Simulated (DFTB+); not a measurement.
**C6H10 (3-hexyne) at DFTB2-D4**

Aim: the energy change on altering one bond length of C6H10 (3-hexyne) at DFTB2-D4, from 2 runs. 

Program for the calculation: DFTB+ 25.1.

9 further runs of the same task are left out: 9 set aside as unsound or not needed.

## Step 1: The structure to begin with

C6H10: 16 atoms, total charge 0, spin state singlet. SMILES: `CCC#CCC`. The shape is that of a GFN2-xTB optimisation.

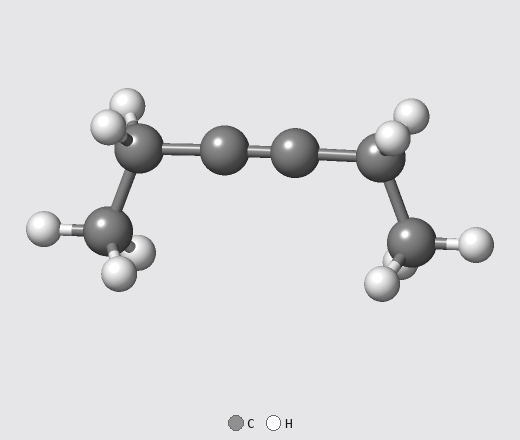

The structure, seen from a chosen angle (carbon grey, hydrogen white).

## Step 2: Energy and gradient at DFTB2-D4

Input file mol.xyz:

```xyz
16

C      1.003600    -2.457370    -0.358930
C      1.743930    -1.142780    -0.606580
C      0.898020    -0.001280    -0.309540
C      0.186200     0.930060    -0.060690
C     -0.693290     2.043400     0.245230
C     -2.060280     1.551590     0.721950
H      0.117060    -2.516990    -0.986630
H      1.649510    -3.302950    -0.586250
H      0.691670    -2.526500     0.681000
H      2.637840    -1.095890     0.023170
H      2.062410    -1.087130    -1.652190
H     -0.812380     2.659520    -0.651510
H     -0.229630     2.660290     1.021350
H     -2.533770     0.944840    -0.046960
H     -1.953160     0.944860     1.618510
H     -2.707730     2.396300     0.948070
```

Input file dftb_in.hsd:

```
Geometry = xyzFormat {
  <<< "mol.xyz"
}

Hamiltonian = DFTB {
  SCC = Yes
  SlaterKosterFiles = Type2FileNames {
    Prefix = "slakos/"
    Separator = ""
    Suffix = ".spl"
    LowerCaseTypeName = Yes
  }
  MaxAngularMomentum {
    C = "p"
    H = "s"
  }
  Charge = 0
  SCCTolerance = 1e-08
  MaxSCCIterations = 300
  Filling = Fermi {
    Temperature [K] = 300
  }
  SpinPolarisation = Colinear {
    UnpairedElectrons = 0
  }
  SpinConstants {
    ShellResolvedSpin = No
    C = -0.023
    H = -0.072
  }
  Dispersion = DftD4 {
    s6 = 1.0
    s8 = 1.2916225
    s9 = 0.0
    a1 = 0.5965326
    a2 = 4.8778602
  }
}

Analysis {
  PrintForces = Yes
}

Options {
  WriteResultsTag = Yes
}

ParserOptions {
  ParserVersion = 14
}
```

On the command line:

```bash
$ dftb+ > run.log
```

The log of the run:

```text
|  DFTB+ development version (commit: a23bfb2)

Reading input file 'dftb_in.hsd'
Parser version: 14

--------------------------------------------------------------------------------
Reading SK-files:
./slakos/cc.spl
./slakos/ch.spl
./slakos/hh.spl
Done.

Processed input in HSD format written to 'dftb_pin.hsd'

Starting initialization...
--------------------------------------------------------------------------------
OpenMP threads:              1
Chosen random seed:          1148788209
Current stacksize:           unlimited
Mode:                        Static calculation
Self consistent charges:     Yes
SCC-tolerance:                 0.100000E-07
Max. scc iterations:                    300
Shell resolved Hubbard:      No
Spin polarisation:           Yes
Nr. of up electrons:            17.000000
Nr. of down electrons:          17.000000
Periodic boundaries:         No
Electronic solver:           Relatively robust
Mixer:                       Broyden mixer
Mixing parameter:                  0.200000
Nr. of chrg. vec. in memory:            300
Max. SCC-cycles:                        300
Electronic temperature:              0.950045E-03 H      0.258520E-01 eV
Initial charges:             Set automatically (system chrg:   0.000E+00)
Included shells:             C:  s, p
                             H:  s
Using DFT-D4 dispersion corrections
Spin coupling constants:     C   1(s)-1(s):  -0.230000E-01
                             C   1(s)-2(p):  -0.230000E-01
                             C   2(p)-1(s):  -0.230000E-01
                             C   2(p)-2(p):  -0.230000E-01
                             H   1(s)-1(s):  -0.720000E-01
Extra options:
                             Mulliken analysis
                             Force calculation
Force type                   original

--------------------------------------------------------------------------------

***  Geometry step: 0

 iSCC Total electronic   Diff electronic      SCC error
    1   -0.14399052E+02    0.00000000E+00    0.48767364E+00
    2   -0.14402930E+02   -0.14399052E+02    0.31861707E-01
    3   -0.14403979E+02   -0.38783630E-02    0.22591268E-01
    4   -0.14404875E+02   -0.10486888E-02    0.30807664E-02
    5   -0.14404882E+02   -0.89642575E-03    0.22922566E-03
    6   -0.14404882E+02   -0.66727447E-05    0.18644578E-03
    7   -0.14404882E+02   -0.17752107E-07    0.94719884E-05
    8   -0.14404882E+02   -0.74752471E-08    0.54343904E-05
    9   -0.14404882E+02   -0.10601298E-10    0.12668715E-05
   10   -0.14404882E+02   -0.13315571E-10    0.21205107E-06
   11   -0.14404882E+02   -0.12612134E-12    0.52550250E-08

Total Energy:                      -14.0339800574 H         -381.8840 eV
Extrapolated to 0K:                -14.0339800574 H         -381.8840 eV
Total Mermin free energy:          -14.0339800574 H         -381.8840 eV
Force related energy:              -14.0339800574 H         -381.8840 eV

--------------------------------------------------------------------------------
--------------------------------------------------------------------------------
SCC                                    +       0.02 ( 83.4%)       0.02 ( 84.6%)
--------------------------------------------------------------------------------
Missing                                +       0.00 ( 16.6%)       0.00 ( 15.4%)
Total                                  =       0.02 (100.0%)       0.03 (100.0%)
--------------------------------------------------------------------------------
```

detailed.out:

```text
Fermi distribution function

Calculation with static geometry

********************************************************************************
 iSCC Total electronic   Diff electronic      SCC error
   11   -0.14404882E+02   -0.12612134E-12    0.52550250E-08
********************************************************************************

 Total charge:     0.00000000

 Atomic gross charges (e)
 Atom           Charge
    1      -0.18445681
    2      -0.01053756
    3      -0.10927481
    4      -0.10925340
    5      -0.01052412
    6      -0.18447628
    7       0.06644161
    8       0.05633755
    9       0.06643114
   10       0.05751622
   11       0.05755150
   12       0.05753035
   13       0.05750018
   14       0.06642915
   15       0.06643730
   16       0.05634798

[... 166 lines left out ...]
Band energy:                        -6.8739169045 H         -187.0488 eV
[... 7 lines left out ...]
Band energy:                        -6.8739169045 H         -187.0488 eV
[... 5 lines left out ...]
Energy H0:                         -14.4118993031 H         -392.1677 eV
Energy SCC:                          0.0070172675 H            0.1909 eV
Energy SPIN:                         0.0000000000 H            0.0000 eV
Total Electronic energy:           -14.4048820355 H         -391.9768 eV
Repulsive energy:                    0.3756954064 H           10.2232 eV
Dispersion energy:                  -0.0047934282 H           -0.1304 eV
Total energy:                      -14.0339800574 H         -381.8840 eV
Extrapolated to 0:                 -14.0339800574 H         -381.8840 eV
Total Mermin free energy:          -14.0339800574 H         -381.8840 eV
Force related energy:              -14.0339800574 H         -381.8840 eV

Non-constrained calculation

SCC converged

Total Forces
    1      0.007952901202      0.014194054384     -0.002670528101
    2     -0.010743662360     -0.015426365278      0.003727027606
    3      0.006003680235     -0.007684743657     -0.002163599838
[... 12 lines of this table left out ...]
   16     -0.003840003443      0.004098995231      0.001303953576

Maximal derivative component:        0.165481E-01 au

Dipole moment:   -0.05315413   -0.04554432    0.01752536 au
Dipole moment:   -0.13510434   -0.11576213    0.04454503 Debye
```

Run time: 0.08 s. Hardware: 1 thread of Intel Xeon Platinum 8375C at 2.90GHz (Ice Lake), shared host.

## Step 3: The distorted shape

Input file mol.gen:

```
16 C
C H
   1  1      0.971464     -2.275353     -0.627895
   2  1      1.711794     -0.960763     -0.875545
   3  1      0.865884      0.180737     -0.578505
   4  1      0.154064      1.112077     -0.329655
   5  1     -0.725426      2.225417     -0.023735
   6  1     -2.092416      1.733607      0.452985
   7  2      0.084924     -2.334973     -1.255595
   8  2      1.617374     -3.120933     -0.855215
   9  2      0.659534     -2.344483      0.412035
  10  2      2.605704     -0.913873     -0.245795
  11  2      2.030274     -0.905113     -1.921155
  12  2     -0.844516      2.841537     -0.920475
  13  2     -0.261766      2.842307      0.752385
  14  2     -2.565906      1.126857     -0.315925
  15  2     -1.953160      0.944860      1.618510
  16  2     -2.739866      2.578317      0.679105
```

dftb_in.hsd, as its differences from that of step 2:

```diff
@@ -1,5 +1,4 @@
-Geometry = xyzFormat {
-  <<< "mol.xyz"
+Geometry = GenFormat {
+  <<< "mol.gen"
 }
-
 Hamiltonian = DFTB {
@@ -12,3 +11,3 @@
   }
-  MaxAngularMomentum {
+  MaxAngularMomentum = {
     C = "p"
@@ -16,3 +15,2 @@
   }
-  Charge = 0
   SCCTolerance = 1e-08
@@ -25,3 +23,3 @@
   }
-  SpinConstants {
+  SpinConstants = {
     ShellResolvedSpin = No
@@ -38,12 +36,9 @@
 }
-
-Analysis {
+Analysis = {
   PrintForces = Yes
 }
-
-Options {
+Options = {
   WriteResultsTag = Yes
 }
-
-ParserOptions {
+ParserOptions = {
   ParserVersion = 14
```

On the command line:

```bash
$ dftb+ > dftb.out
```

The log of the run:

```text
|  DFTB+ development version (commit: a23bfb2)

Reading input file 'dftb_in.hsd'
Parser version: 14

--------------------------------------------------------------------------------
Reading SK-files:
./slakos/cc.spl
./slakos/ch.spl
./slakos/hh.spl
Done.

Processed input in HSD format written to 'dftb_pin.hsd'

[... 38 lines left out ...]
 iSCC Total electronic   Diff electronic      SCC error
    1   -0.14347345E+02    0.00000000E+00    0.48766929E+00
    2   -0.14351276E+02   -0.14347345E+02    0.36088900E-01
    3   -0.14352414E+02   -0.39307189E-02    0.23217542E-01
[... 10 lines of this table left out ...]
   14   -0.14353377E+02    0.00000000E+00    0.47510507E-09

Total Energy:                      -13.9997291112 H         -380.9520 eV
Extrapolated to 0K:                -13.9997291112 H         -380.9520 eV
Total Mermin free energy:          -13.9997291112 H         -380.9520 eV
Force related energy:              -13.9997291112 H         -380.9520 eV

--------------------------------------------------------------------------------
--------------------------------------------------------------------------------
SCC                                    +       0.02 ( 81.5%)       0.02 ( 87.5%)
--------------------------------------------------------------------------------
Missing                                +       0.00 ( 18.5%)       0.00 ( 12.5%)
Total                                  =       0.02 (100.0%)       0.02 (100.0%)
--------------------------------------------------------------------------------
```

detailed.out:

```text
Fermi distribution function

Calculation with static geometry

********************************************************************************
 iSCC Total electronic   Diff electronic      SCC error
   14   -0.14353377E+02    0.00000000E+00    0.47510507E-09
********************************************************************************

 Total charge:    -0.00000000

 Atomic gross charges (e)
 Atom           Charge
    1      -0.18443101
    2      -0.01079311
    3      -0.10665390
    4      -0.10889853
    5      -0.00985342
    6      -0.14540006
    7       0.06646512
    8       0.05639156
    9       0.06721192
   10       0.05793446
   11       0.05752533
   12       0.06125274
   13       0.06044724
   14       0.07171549
   15       0.00547522
   16       0.06161095

[... 166 lines left out ...]
Band energy:                        -6.8626720184 H         -186.7428 eV
[... 7 lines left out ...]
Band energy:                        -6.8626720184 H         -186.7428 eV
[... 5 lines left out ...]
Energy H0:                         -14.3603634557 H         -390.7654 eV
Energy SCC:                          0.0069869193 H            0.1901 eV
Energy SPIN:                         0.0000000000 H            0.0000 eV
Total Electronic energy:           -14.3533765364 H         -390.5752 eV
Repulsive energy:                    0.3586006738 H            9.7580 eV
Dispersion energy:                  -0.0049532487 H           -0.1348 eV
Total energy:                      -13.9997291112 H         -380.9520 eV
Extrapolated to 0:                 -13.9997291112 H         -380.9520 eV
Total Mermin free energy:          -13.9997291112 H         -380.9520 eV
Force related energy:              -13.9997291112 H         -380.9520 eV

Non-constrained calculation

SCC converged

Total Forces
    1      0.007904297611      0.014181803378     -0.002608190469
    2     -0.010738901218     -0.015492376444      0.003782009440
    3      0.005942189046     -0.007578070367     -0.002174882697
[... 12 lines of this table left out ...]
   16     -0.004967884033      0.003838755279      0.005643464541

Maximal derivative component:        0.767569E-01 au

Dipole moment:   -0.03310980    0.02374250   -0.10275680 au
Dipole moment:   -0.08415673    0.06034743   -0.26118175 Debye
```

It took 0.08 s on 1 thread of Intel Xeon Platinum 8375C at 2.90GHz (Ice Lake), shared host.

## Step 4: Outcome

Level: DFTB2-D4.

| quantity | value |
| --- | --- |
| first shape: total energy | -14.03398 Eh |
| first shape: dipole moment | 0.18 D |
| first shape: HOMO energy | -6.47 eV |
| first shape: LUMO energy | 1.33 eV |
| first shape: HOMO–LUMO gap | 7.80 eV |
| first shape: dispersion energy | -12.59 kJ/mol |
| first shape: largest force on an atom | 0.989 eV/Å |
| distorted shape: total energy | -13.99973 Eh |
| distorted shape: dipole moment | 0.28 D |
| distorted shape: HOMO energy | -6.50 eV |
| distorted shape: LUMO energy | 1.13 eV |
| distorted shape: HOMO–LUMO gap | 7.63 eV |
| distorted shape: dispersion energy | -13.00 kJ/mol |
| distorted shape: largest force on an atom | 4.799 eV/Å |
| energy change with the C6–H15 bond stretched from 1.088 to 1.414 Å | 0.932 eV |

With the C6–H15 bond stretched from 1.088 to 1.414 Å the energy rises by 0.93 eV (21.5 kcal/mol). The first shape isn't relaxed at this level, so the change isn't measured from a minimum. The largest force (first shape) is 0.99 eV/Å: the shape isn't a stationary point for this species at this level. The dipole (first shape) comes from point charges on the atoms alone, without atomic dipoles, so it is partial. Mulliken charges (first shape) run from -0.18 on C6 to +0.07 on H7. The dipole (distorted shape) comes from point charges on the atoms alone, without atomic dipoles, so it is partial. Mulliken charges (distorted shape) run from -0.18 on C1 to +0.07 on H14.
